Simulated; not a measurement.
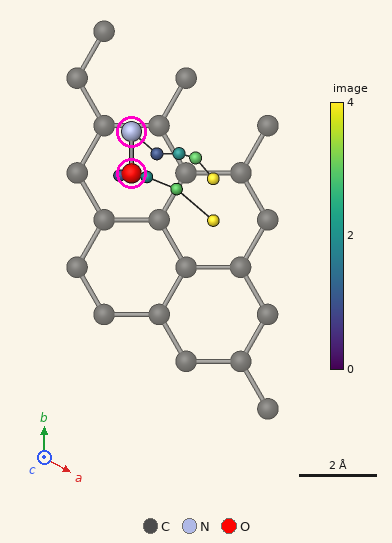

A nudged-elastic-band calculation for NO on graphene monolayer (20 atoms in the cell). Images are numbered from 0 (start) to 4 (end). The start is drawn whole; smaller spheres mark the moving atoms (N, O) in the later images, joined by lines and coloured by the number of the image. A ball-and-stick model of the simulation cell, with the vacuum cut short (origin moved), seen along the c axis. The atoms that move most are ringed. Bonds to atoms that aren't drawn are left out.

The calculation used an electronic-structure code, DFT LDA, scalar-relativistic, plane waves, PAW.

The input:
```yaml
crystal:
  lattice:
    - [7.398, 0.0, 0.0]
    - [-3.699, 6.406856, 0.0]
    - [0.0, 0.0, 12.0]
  atoms:
    - { symbol: C, position: [-0.00450921, 0.01928132, 0.07804831] }
    - { symbol: C, position: [0.21965897, 0.1313816, 0.07804468] }
    - { symbol: C, position: [-0.00410308, 0.35161221, 0.07845089] }
    - { symbol: C, position: [0.21926375, 0.46330776, 0.07845668] }
    - { symbol: C, position: [-0.00487786, 0.68468622, 0.07837584] }
    - { symbol: C, position: [0.22004622, 0.79715939, 0.07837614] }
    - { symbol: C, position: [0.33018147, 0.01892287, 0.07792216] }
    - { symbol: C, position: [0.55178456, 0.12981176, 0.07697723] }
    - { symbol: C, position: [0.32930237, 0.35149109, 0.07622608] }
    - { symbol: C, position: [0.55332543, 0.46387233, 0.07655904] }
    - { symbol: C, position: [0.32969467, 0.68644462, 0.07792955] }
    - { symbol: C, position: [0.55254636, 0.79756127, 0.07698181] }
    - { symbol: C, position: [0.66184093, 0.01811619, 0.07656147] }
    - { symbol: C, position: [0.88585776, 0.12976474, 0.07621518] }
    - { symbol: C, position: [0.66261899, 0.35260338, 0.07697822] }
    - { symbol: C, position: [0.88546698, 0.46433676, 0.07792832] }
    - { symbol: C, position: [0.66337978, 0.68559673, 0.07698045] }
    - { symbol: C, position: [0.8849845, 0.79632198, 0.07792913] }
    - { symbol: "N", position: [0.10710265, 0.38663772, 0.26800142], spin: 0.14 }
    - { symbol: O, position: [0.10749084, 0.23912576, 0.29539011], spin: 0.11 }
magnetization:
  spin_polarized: true
basis:
  ecutwfc: 420.0
kpoints:
  mp_grid: { grid: [2, 2, 1] }
hamiltonian:
  xc: lda
scf:
  occupations: { method: fermi_dirac, width: 0.02 }
  lower_state_search: "off"
neb:
  images: 3
  f_tol: 0.05
  initial_path: idpp
  max_iterations: 70
  final_atoms:
    - { symbol: C, position: [-0.00482574, 0.01811619, 0.07656147] }
    - { symbol: C, position: [0.21919109, 0.12976474, 0.07621518] }
    - { symbol: C, position: [-0.00404768, 0.35260338, 0.07697822] }
    - { symbol: C, position: [0.21880031, 0.46433676, 0.07792832] }
    - { symbol: C, position: [-0.00328689, 0.68559673, 0.07698045] }
    - { symbol: C, position: [0.21831783, 0.79632198, 0.07792913] }
    - { symbol: C, position: [0.32882412, 0.01928132, 0.07804831] }
    - { symbol: C, position: [0.5529923, 0.1313816, 0.07804468] }
    - { symbol: C, position: [0.32923025, 0.35161221, 0.07845089] }
    - { symbol: C, position: [0.55259708, 0.46330776, 0.07845668] }
    - { symbol: C, position: [0.32845547, 0.68468622, 0.07837584] }
    - { symbol: C, position: [0.55337955, 0.79715939, 0.07837614] }
    - { symbol: C, position: [0.6635148, 0.01892287, 0.07792216] }
    - { symbol: C, position: [0.88511789, 0.12981176, 0.07697723] }
    - { symbol: C, position: [0.6626357, 0.35149109, 0.07622608] }
    - { symbol: C, position: [0.88665876, 0.46387233, 0.07655904] }
    - { symbol: C, position: [0.663028, 0.68644462, 0.07792955] }
    - { symbol: C, position: [0.88587969, 0.79756127, 0.07698181] }
    - { symbol: "N", position: [0.44043598, 0.38663772, 0.26800142] }
    - { symbol: O, position: [0.44082417, 0.23912576, 0.29539011] }
  order_check: true
```

Launched with:
```bash
dft run input.yaml --threads 2 --pin off --max-ram 5120MiB --backend cpu --events-out ev --progress --plain --runs-dir out
```

> What moves, how far, and at what cost in energy?

The O atom travels furthest, 2.47 Å from end to end, on a path that bends up to 0.38 Å away from the straight line. It doesn't move alone: N (2.47 Å) moves with it. The two ends have the same energy, and the highest point, image 3, lies 0.073 eV above the start. The band converged in 14 iterations. The climbing image converged on the top of the path. A check of its curvatures didn't confirm a first-order saddle.

Limits of the set-up: the k-point mesh is coarse for a cell with partly filled bands; the periodic images lie only 7.4 Å apart, so the values are limited by the cell's size.

Time and hardware: the LDA path search behind this (20 atoms in its input) took 21 min on 2 threads of Arm Neoverse V1, with a peak memory of 1.8 GiB. The host was shared, and the program was a development build.
